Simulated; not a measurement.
**Yb3PbO: single-point calculation (part 1 of 2)**

Yb3PbO (Pm-3m, 5 atoms in the cell), computed with DFT PBEsol, scalar-relativistic, plane waves, PAW, spin-polarised.

The structure was built on a prototype by a generator; it need not be a known phase. It belongs to a series of runs on one base structure; here: started with a moment on Ce or Yb.

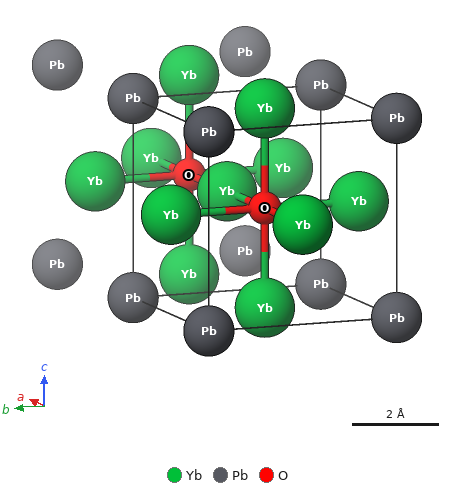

The structure as given in the input (ball-and-stick view of the cell of the calculation, repeated 2 × 1 × 1, seen at an oblique angle). An atom can appear more than once, as a periodic image.

## Input
```yaml
crystal:
  lattice:
    - [4.7386858541, 0.0, 0.0]
    - [0.0, 4.7386858541, 0.0]
    - [0.0, 0.0, 4.7386858541]
  atoms:
    - { symbol: Yb, position: [0.0, 0.5, 0.5], spin: 1.0 }
    - { symbol: Yb, position: [0.5, 0.0, 0.5], spin: 1.0 }
    - { symbol: Yb, position: [0.5, 0.5, 0.0], spin: 1.0 }
    - { symbol: Pb, position: [0.0, 0.0, 0.0] }
    - { symbol: O, position: [0.5, 0.5, 0.5] }
basis:
  ecutwfc: 420
kpoints:
  mp_grid: { grid: [4, 4, 4] }
hamiltonian:
  xc: pbesol
scf:
  occupations: { method: gaussian, width: 0.1 }
  lower_state_search: "off"
output:
  forces: true
  stress: true
  eigenvalues: true
  populations: true
  hubbard: { sites: [{ species: Yb, l: f }] }
magnetization:
  spin_polarized: true
```

Launch command:
```bash
dft run input.yaml --threads 8 --pin off --max-ram 14336MiB --backend cpu --events-out ev --progress --plain --runs-dir out
```

## Output
```
Yb: projections on atomic orbitals take those of the free atom [Kr 4d10] 4f14 5s2 5p6 5d0 6s2, of charge +0.00 (hamiltonian.pseudopotentials.projection_atoms); the dataset's partial waves leave at most 1.5e-4 of an orbital's norm unspanned inside its sphere
Engine: dft, aarch64-unknown-linux-gnu
Pseudopotentials: kind: paw
Pseudopotential: Yb, paw, valence charge 24, recommended cutoff 420 eV (normal), Yb.paw
Pseudopotential: Pb, paw, valence charge 14, recommended cutoff 420 eV (normal), Pb.paw
Pseudopotential: O, paw, valence charge 6, recommended cutoff 420 eV (normal), O.paw
Functional definition: PBEsol
  exchange = pbesol_x
  correlation = pbesol_c
Crystal: 5 atoms, lattice volume = 106.408 Å³
Basis set: ecut = 420 eV, 2103 PW (Γ), exchange–correlation on 64×64×64 points (8 copies of the dense FFT grid, shifted against one another)
Bands: 57, of which v1, the nominal top of the filled ones, is band 46 counted from 1 (45 counted from 0)
Symmetry: 48 space group operations
Space group: Pm-3m (ITA 221), of the structure as read, at distance tolerance 4.7e-5 Å
Magnetic group: BNS 221.92 (UNI 1594), of the structure as read, at distance tolerance 4.7e-5 Å
k-points: 10 of 64
Non-local potential: Yb, projectors of the file, l = 0: 3, l = 1: 2, l = 2: 2, l = 3: 3
Non-local potential: Pb, projectors of the file, l = 0: 2, l = 1: 2, l = 2: 2, l = 3: 2
Non-local potential: O, projectors of the file, l = 0: 2, l = 1: 2, l = 2: 1
PAW form: soft (Blöchl's): semilocal exchange-correlation on the pseudo side does not see the compensation charge
PAW frozen core: Yb, regenerated for the run's functional, and the local potential with it (the file was generated under x = pbe(κ = 0.804, μ = 0.2195149727645171), c = pbe(β = 0.06672455060314922))
PAW frozen core: Pb, regenerated for the run's functional, and the local potential with it (the file was generated under x = pbe(κ = 0.804, μ = 0.2195149727645171), c = pbe(β = 0.06672455060314922))
PAW frozen core: O, regenerated for the run's functional, and the local potential with it (the file was generated under x = pbe(κ = 0.804, μ = 0.2195149727645171), c = pbe(β = 0.06672455060314922))
PAW one-centre angular grid: Yb, 590 points (default); XC on 64 Gauss nodes
PAW one-centre angular grid: Pb, 590 points (default); XC on 64 Gauss nodes
PAW one-centre angular grid: O, 110 points (default); XC on 64 Gauss nodes
Initial density: superposition of atomic densities (chi_scale 0.1, normalization cell, long waves kept (reshape's long-wave potential 0.10 eV rms))
Starting moments: Σ|m| = 3 μB on 3 of 5 sites
Initial wavefunctions: pseudopotential atomic-orbital guess
Functional: x = pbesol(κ = 0.804, μ = 0.12345679012345678), c = pbesol(β = 0.046)
SCF iter   1: F=—  HF=-53352.690459 eV  |F-HF|=—  |Δ(HF+E_count)|=         —  Δρ=8.45e-2 (↑7.53e-2 ↓8.45e-2)  dr2=2.74e1  dr2_m=1.04e-1  M=2.107 μB ∫|m|=2.326 μB  β_m=0.30  ethr=3.10e-3  ⟨swp⟩=6.5  Hψ=4515  notcnv=0  defer=1
preconditioner: auto → Kerker (q_TF=auto, 2.663 Å⁻¹)  [metal: Δε(μ)=0.022 eV  Ē_g=11.254 eV  σ=0.100 eV  W_gap=0.12  n_scr=32 (ndim 8)  ℏωp=33.4 eV  f_vac=0.000  D(μ)=32.62/eV (n_scr^D=738)]
spin=Collinear: Kerker preconditioning applied to the charge; magnetization (m = ρ↑ − ρ↓) channel mixes plain (no charge-response kernel on spin).
SCF iter   2: F=—  HF=-53356.506585 eV  |F-HF|=—  |Δ(HF+E_count)|=    3.82e0  Δρ=1.14e-1 (↑2.51e-2 ↓1.14e-1)  dr2=1.03e1  dr2_m=3.29e0  M=0.016 μB ∫|m|=0.110 μB  β_m=0.30  ethr=3.10e-3  ⟨swp⟩=3.9  Hψ=3338  notcnv=0  defer=59
SCF iter   3: F=—  HF=-53350.858257 eV  |F-HF|=—  |Δ(HF+E_count)|=    5.65e0  Δρ=3.82e-2 (↑3.18e-2 ↓3.82e-2)  dr2=1.67e0  dr2_m=1.03e0  M=0.207 μB ∫|m|=0.457 μB  β_m=0.30  ethr=3.10e-3  ⟨swp⟩=4.7  Hψ=2980  notcnv=0  defer=110
SCF iter   4: F=—  HF=-53352.712237 eV  |F-HF|=—  |Δ(HF+E_count)|=    1.85e0  Δρ=1.02e-1 (↑6.51e-2 ↓1.02e-1)  dr2=2.44e1  dr2_m=3.55e-1  M=1.619 μB ∫|m|=1.912 μB  β_m=1.00  ethr=1.82e-3  ⟨swp⟩=5.2  Hψ=2685  notcnv=0  defer=123
SCF iter   5: F=—  HF=-53350.843664 eV  |F-HF|=—  |Δ(HF+E_count)|=    1.87e0  Δρ=7.67e-2 (↑1.88e-2 ↓7.67e-2)  dr2=2.96e0  dr2_m=2.13e0  M=0.006 μB ∫|m|=0.237 μB  β_m=0.30  ethr=1.82e-3  ⟨swp⟩=3.7  Hψ=3063  notcnv=0  defer=62
SCF iter   6: F=—  HF=-53350.617230 eV  |F-HF|=—  |Δ(HF+E_count)|=   2.26e-1  Δρ=5.15e-2 (↑1.51e-2 ↓5.15e-2)  dr2=1.22e0  dr2_m=1.05e0  M=0.007 μB ∫|m|=0.217 μB  β_m=0.30  ethr=1.82e-3  ⟨swp⟩=3.0  Hψ=2019  notcnv=0  defer=97
SCF iter   7: F=—  HF=-53350.519943 eV  |F-HF|=—  |Δ(HF+E_count)|=   9.73e-2  Δρ=3.42e-2 (↑1.30e-2 ↓3.42e-2)  dr2=4.39e-1  dr2_m=5.37e-1  M=0.007 μB ∫|m|=0.184 μB  β_m=0.30  ethr=1.33e-3  ⟨swp⟩=1.6  Hψ=1164  notcnv=0  defer=101
SCF iter   8: F=—  HF=-53350.467991 eV  |F-HF|=—  |Δ(HF+E_count)|=   5.20e-2  Δρ=1.67e-2 (↑1.67e-2 ↓1.44e-2)  dr2=5.89e-3  dr2_m=2.33e-1  M=0.054 μB ∫|m|=0.204 μB  β_m=0.30  ethr=4.77e-4  ⟨swp⟩=1.9  Hψ=1869  notcnv=0  defer=108
SCF iter   9: F=—  HF=-53350.490261 eV  |F-HF|=—  |Δ(HF+E_count)|=   2.23e-2  Δρ=1.31e-2 (↑1.31e-2 ↓9.25e-3)  dr2=1.09e-2  dr2_m=1.21e-1  M=0.051 μB ∫|m|=0.188 μB  β_m=0.30  ethr=6.40e-6  ⟨swp⟩=2.5  Hψ=2018  notcnv=0  defer=108
SCF iter  10: F=—  HF=-53350.499392 eV  |F-HF|=—  |Δ(HF+E_count)|=   9.13e-3  Δρ=9.52e-3 (↑9.52e-3 ↓6.70e-3)  dr2=7.91e-3  dr2_m=6.37e-2  M=0.052 μB ∫|m|=0.169 μB  β_m=0.30  ethr=6.40e-6  ⟨swp⟩=2.5  Hψ=1839  notcnv=0  defer=108
Mixer restart at iter 10: flushing history
spin-set hold released at iteration 10 (site moments contracting): the magnetisation degrees of freedom join the quasi-Newton model from the next iteration; the mixer history was flushed
SCF iter  11: F=—  HF=-53350.501867 eV  |F-HF|=—  |Δ(HF+E_count)|=   2.47e-3  Δρ=7.05e-3 (↑6.18e-3 ↓7.05e-3)  dr2=7.02e-4  dr2_m=4.26e-2  M=0.029 μB ∫|m|=0.128 μB  β_m=0.65  ethr=6.40e-6  ⟨swp⟩=2.0  Hψ=1593  notcnv=0  defer=108
SCF iter  12: F=—  HF=-53350.573963 eV  |F-HF|=—  |Δ(HF+E_count)|=   7.21e-2  Δρ=1.34e-2 (↑1.34e-2 ↓1.27e-2)  dr2=5.67e-1  dr2_m=1.22e-4  M=0.081 μB ∫|m|=0.137 μB  β_m=0.14  ethr=7.63e-7  ⟨swp⟩=4.3  Hψ=3431  notcnv=0  defer=108  recentre
SCF iter  13: F=—  HF=-53350.503526 eV  |F-HF|=—  |Δ(HF+E_count)|=   7.04e-2  Δρ=4.50e-3 (↑4.19e-3 ↓4.50e-3)  dr2=1.63e-4  dr2_m=1.83e-2  M=0.023 μB ∫|m|=0.099 μB  β_m=0.40  ethr=7.63e-7  ⟨swp⟩=4.3  Hψ=3466  notcnv=0  defer=100
SCF iter  14: F=—  HF=-53350.505646 eV  |F-HF|=—  |Δ(HF+E_count)|=   2.12e-3  Δρ=8.25e-4 (↑3.24e-4 ↓8.25e-4)  dr2=2.53e-4  dr2_m=3.19e-4  M=0.002 μB ∫|m|=0.025 μB  β_m=0.46  ethr=1.77e-7  ⟨swp⟩=3.1  Hψ=2715  notcnv=0  defer=100
SCF iter  15: F=—  HF=-53350.505603 eV  |F-HF|=—  |Δ(HF+E_count)|=   4.32e-5  Δρ=1.13e-4 (↑6.60e-5 ↓1.13e-4)  dr2=2.75e-5  dr2_m=3.46e-6  M=-0.001 μB ∫|m|=0.007 μB  β_m=0.58  ethr=1.77e-7  ⟨swp⟩=2.0  Hψ=1738  notcnv=0  defer=100
SCF iter  16: F=—  HF=-53350.505426 eV  |F-HF|=—  |Δ(HF+E_count)|=   1.78e-4  Δρ=7.70e-5 (↑7.70e-5 ↓7.10e-5)  dr2=8.41e-6  dr2_m=7.16e-7  M=-0.001 μB ∫|m|=0.005 μB  β_m=0.79  ethr=2.99e-8  ⟨swp⟩=2.5  Hψ=1973  notcnv=0  defer=100
SCF iter  17: F=—  HF=-53350.505449 eV  |F-HF|=—  |Δ(HF+E_count)|=   2.34e-5  Δρ=6.99e-5 (↑6.05e-5 ↓6.99e-5)  dr2=1.47e-5  dr2_m=2.63e-7  M=-0.000 μB ∫|m|=0.003 μB  β_m=0.89  ethr=9.15e-9  ⟨swp⟩=2.5  Hψ=2000  notcnv=0  defer=100
SCF iter  18: F=—  HF=-53350.505448 eV  |F-HF|=—  |Δ(HF+E_count)|=   7.45e-7  Δρ=1.46e-5 (↑7.90e-6 ↓1.46e-5)  dr2=4.50e-7  dr2_m=3.83e-8  M=-0.000 μB ∫|m|=0.001 μB  β_m=0.94  ethr=9.15e-9  ⟨swp⟩=2.1  Hψ=1402  notcnv=0  defer=100
iter 19 did not close the SCF: its close was put off for a magnetic moment that had not settled (scf_convergence_deferred on its scf_iter line)
SCF iter  19: F=-53350.505448 eV  HF=-53350.505448 eV  |F-HF|=2.35e-8  |Δ(HF+E_count)|=   2.26e-9  Δρ=4.93e-6 (↑2.61e-6 ↓4.93e-6)  dr2=3.42e-8  dr2_m=4.63e-9  M=-0.000 μB ∫|m|=0.000 μB  β_m=0.85  ethr=1.09e-10  ⟨swp⟩=12.3  Hψ=7198  notcnv=0
iter 20 did not close the SCF: its close was put off for a magnetic moment that had not settled (scf_convergence_deferred on its scf_iter line)
SCF iter  20: F=-53350.505448 eV  HF=-53350.505448 eV  |F-HF|=6.94e-8  |Δ(HF+E_count)|=   1.27e-9  Δρ=3.80e-6 (↑3.80e-6 ↓2.52e-6)  dr2=4.41e-8  dr2_m=8.74e-10  M=-0.000 μB ∫|m|=0.000 μB  β_m=0.70  ethr=3.72e-11  ⟨swp⟩=3.4  Hψ=4399  notcnv=0
SCF iter  21: F=-53350.505448 eV  HF=-53350.505448 eV  |F-HF|=2.55e-9  |Δ(HF+E_count)|=   6.67e-9  Δρ=8.62e-7 (↑6.10e-7 ↓8.62e-7)  dr2=2.38e-9  dr2_m=5.61e-11  M=0.000 μB ∫|m|=0.000 μB  ethr=3.72e-11  ⟨swp⟩=3.1  Hψ=4354  notcnv=0
WARN: the starting moments were not kept: the SCF closed with an absolute magnetisation of 4.2e-5 μB, where they sum to 3 μB in size (3 sites). That is at most 0.1 of that sum. Measured as dr2_m measures the in/out step, that magnetisation stands 1.8e-10 eV from none, at or under the dr2_threshold of 1.0e-7 eV: it is no larger than a step whose dr2_m would equal this threshold. The system may hold no moment; this SCF shows only that its start led to no more than that. To try another start: raise the starting moments (crystal.atoms[].spin, magnetization.per_species, magnetization.initial_magnetization, or on a non-collinear deck that types none of these the spinor_matrix: blocks that start its atoms; where the total moment is fixed, keep their sum and leave initial_magnetization as it is; typed ones take the place of any that the run laid by itself, positive ones on a crystal's lanthanoids without a Hubbard term where scf.initial_density.shell_occupations: [] is typed) or, if the notice of its spin-set hold's release reads "site moments contracting" or "site moments show no strong build", lengthen the hold (scf.mixing.spin_hold: { on: { confirm: 4 } }). Each may lead to a state that holds a moment. A second SCF, from the converged charge density, with the starting moments and any scf.initial_density.shell_occupations laid on it anew, would have followed, and was not run: the deck does not ask for one (magnetization.retry_lost_moments is false, the default). To let it run, set magnetization.retry_lost_moments: true and run the deck again, where that key's refused combinations let it; where memory then withholds it, that run's warning says so.
SCF 1 converged in 21 iterations: F = -53350.505448 eV  dr2 = 2.38e-9
  greatest PAW one-centre occupation: 0.997 electrons in one spin orbital (limit 2), on the Yb atom at site 0 (counted from 0), in its partial waves of l = 0
```

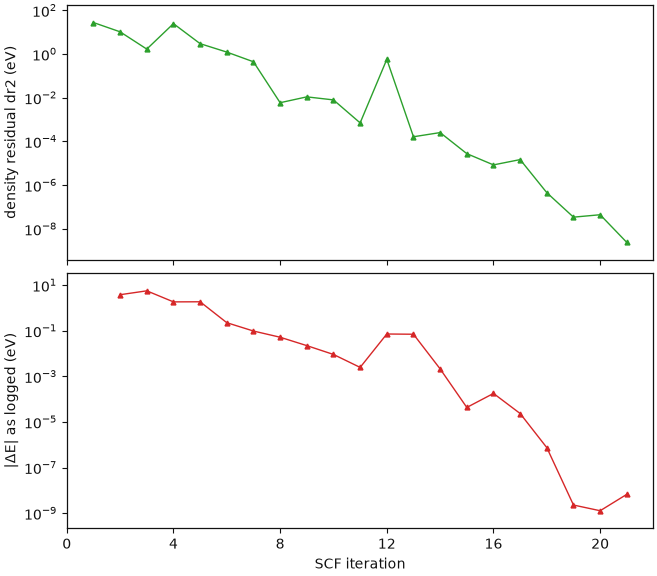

Convergence of the self-consistent field: density residual dr2 and size of the energy change against the SCF iteration. The residual falls unevenly and jumps up by a factor of two or more 2 times on the way down.

Timing: the PBEsol single point behind this (5 atoms in its input) needed 3.6 s on 8 threads of Arm Neoverse V1, with a peak memory of 0.6 GiB. The host was shared, so the time is rough. The program was a development build.
